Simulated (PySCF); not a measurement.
**C₃H₈GeO₂Si: density, localisation and related maps**

```yaml
atoms:
  - { symbol: C, position_ang: [-1.2458, 3.2349, -0.2657] }
  - { symbol: C, position_ang: [-0.6797, 2.2329, -0.6139] }
  - { symbol: Ge, position_ang: [0.1549, 0.6142, -1.1605] }
  - { symbol: O, position_ang: [1.5180, 0.4801, -0.0774] }
  - { symbol: C, position_ang: [2.3535, -0.6442, 0.1029] }
  - { symbol: O, position_ang: [-0.9006, -0.7489, -0.9319] }
  - { symbol: Si, position_ang: [-1.7602, -1.5740, 0.1718] }
  - { symbol: H, position_ang: [-1.7265, 4.1209, 0.0413] }
  - { symbol: H, position_ang: [0.5060, 0.5189, -2.6225] }
  - { symbol: H, position_ang: [2.9239, -0.4709, 1.0171] }
  - { symbol: H, position_ang: [3.0459, -0.7583, -0.7348] }
  - { symbol: H, position_ang: [1.7742, -1.5649, 0.2095] }
  - { symbol: H, position_ang: [-2.7232, -0.6809, 0.8160] }
  - { symbol: H, position_ang: [-0.8582, -2.1497, 1.1752] }
  - { symbol: H, position_ang: [-2.3866, -2.6022, -0.6548] }
```

Geometry: GFN2-xTB.

Method: PySCF, wB97X-D/def2-SVPD, SCF density, gas phase.

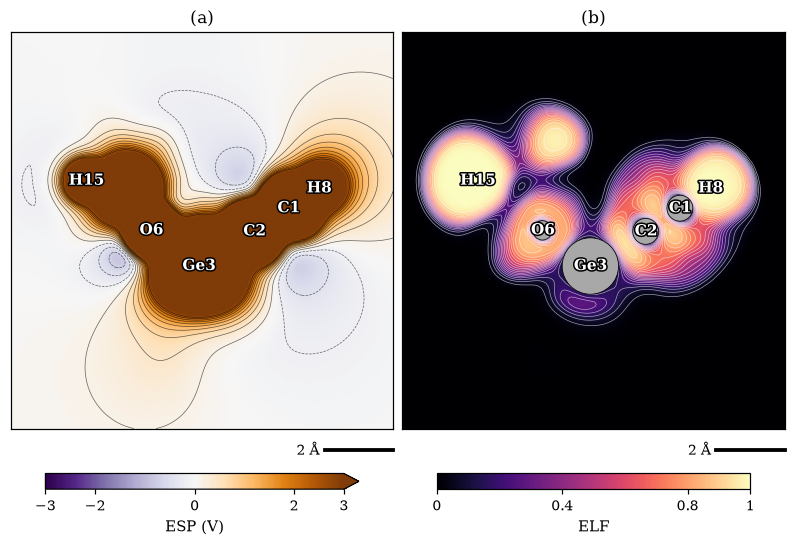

Figure 1. (a) molecular electrostatic potential; (b) electron localisation function on the plane of atoms C2, Ge3 and O6. Grey discs cover the atomic cores in the ELF map.

What do the fields say about this system?

The plane passes through C, Ge, O and H nuclei. C–C (1.20 Å): the ELF peaks at about 0.85 between the atoms (a short, multiple covalent bond). Ge–O (1.74 Å): the ELF peaks at about 0.85 in the valence shell of O, 0.6 Å from its nucleus, and is about 0.30 at the midpoint. C–Ge (1.90 Å): the ELF peaks at about 0.95 in the valence shell of C, 0.7 Å from its nucleus, and is about 0.65 at the midpoint. C–H (1.05 Å): the ELF climbs to about 1 towards the hydrogen, as it does in any bond to H: a covalent bond by its length. The ELF also peaks beside O6, away from the bonds: lone-pair regions. In this plane, outside the dense part of the molecule, the potential is most negative (−0.9 V) near O6.

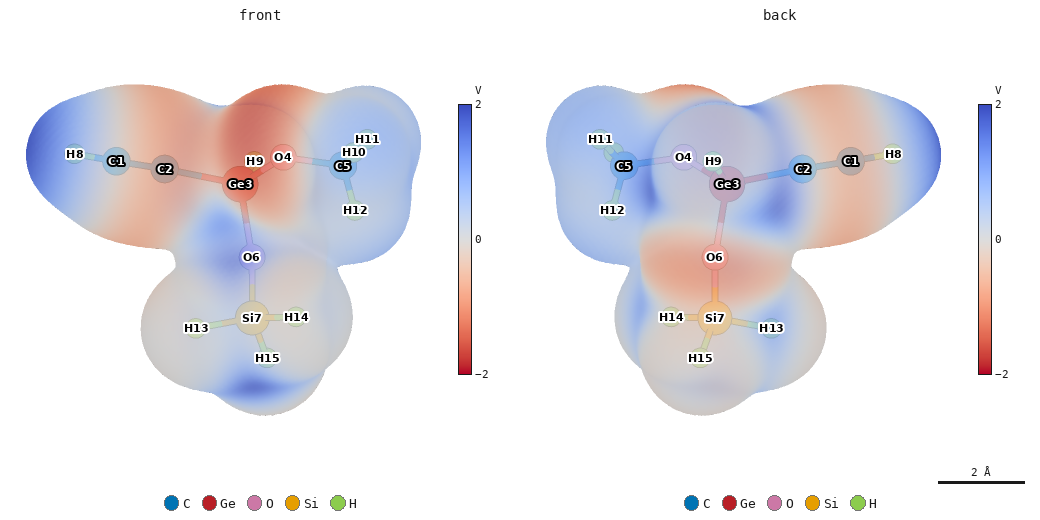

Figure 2. The electrostatic potential painted on the density surface at 0.002 e/bohr³, seen from the front and from behind; red is negative and blue positive.

Which sites attract a positive test charge, and which a negative one?

A positive charge is drawn to the negative regions and a negative charge to the positive ones. The most negative region (about −1.5 V) lies over O4, the most positive (about +1.7 V) over H8. O4 is a likely acceptor of a hydrogen bond.

What dipole moment does the calculation give?

Its dipole moment is 0.23 D.

Run time: the TDDFT wB97X-D/def2-SVPD run behind this (15 atoms in its input) took 2.2 min on one thread of Arm Neoverse N1, with a peak memory of 0.99 GiB. The host was shared, so the time is rough.
